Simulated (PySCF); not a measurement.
Input

```
{"job": {"xc": "wB97X-D", "basis": "pcSseg-1", "solvent": "acetonitrile", "kind": "nmr", "pop": true}, "charge": 0, "multiplicity": 1}
S     -2.097065    -1.178698    -0.174279
C     -0.615974    -0.239440    -0.039974
C     -0.547697     1.108126     0.126479
S      1.081411     1.664698     0.214974
C      1.664638     0.042276     0.023728
Cl     3.339590    -0.285655     0.004775
C      0.658268    -0.860509    -0.099932
H     -2.922614    -0.141100    -0.053982
H     -1.351787     1.812139     0.202992
H      0.800114    -1.917181    -0.227308
```

Command:

```sh
OMP_NUM_THREADS=1 python ens_run.py task.json out
```

Geometry: GFN2-xTB.

The calculation used PySCF, wB97X-D/pcSseg-1, SCF density, in a acetonitrile solvent model, non-relativistic.

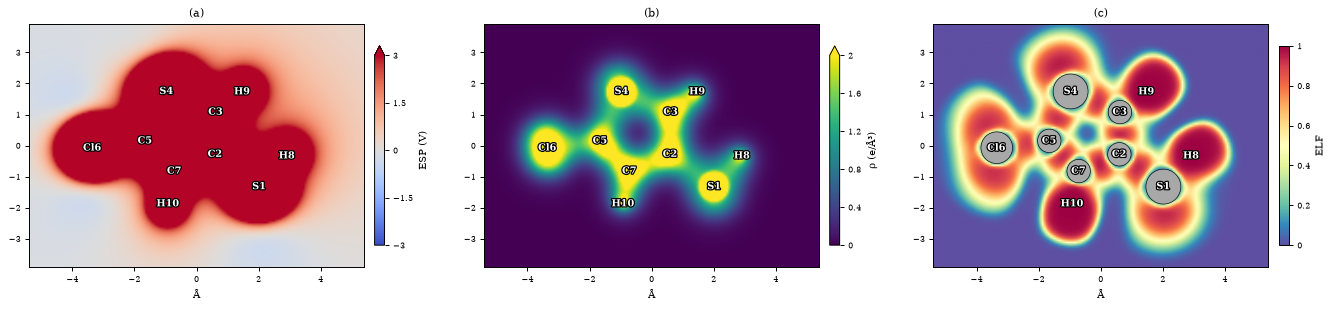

C$_{4}$H$_{3}$ClS$_{2}$ (SMILES Sc1csc(Cl)c1). (a) electrostatic potential; (b) total electron density; (c) electron localisation function on the molecular plane. Grey discs cover the atomic cores in the ELF map.

What do the fields say about this system?

- Atoms in the plane: S, C, Cl and H.
- C–C (1.36 Å): the density is about 2.2 e/Å³ at the midpoint; the ELF peaks at about 0.95 between the atoms; a covalent bond.
- C–Cl (1.71 Å): ρ at the midpoint is about 1.5 e/Å³; the ELF peaks at about 0.90 between the atoms; a covalent bond.
- C–S (1.72 Å): the density is about 1.4 e/Å³ at the midpoint; the ELF peaks at about 0.90 between the atoms: a covalent bond.
- C–H (1.07 Å): the density is about 2.1 e/Å³ at the midpoint; the ELF climbs to about 1 towards the hydrogen, as it does in any bond to H: a covalent bond by its length.
- C–C (1.42 Å): the density is about 2 e/Å³ at the midpoint; the ELF peaks at about 0.95 between the atoms (a covalent bond).
- The ELF also peaks beside S1, Cl6 and S4, away from the bonds: lone-pair regions.
- Outside the dense part of the molecule the potential is most negative (−0.4 V) near S1.

Cost: the wB97X-D/pcSseg-1 NMR shielding run behind this (10 atoms in its input) took 26 s of wall time on one thread of Arm Neoverse V1, with a peak memory of 0.81 GiB. The host was shared, so the time is rough.
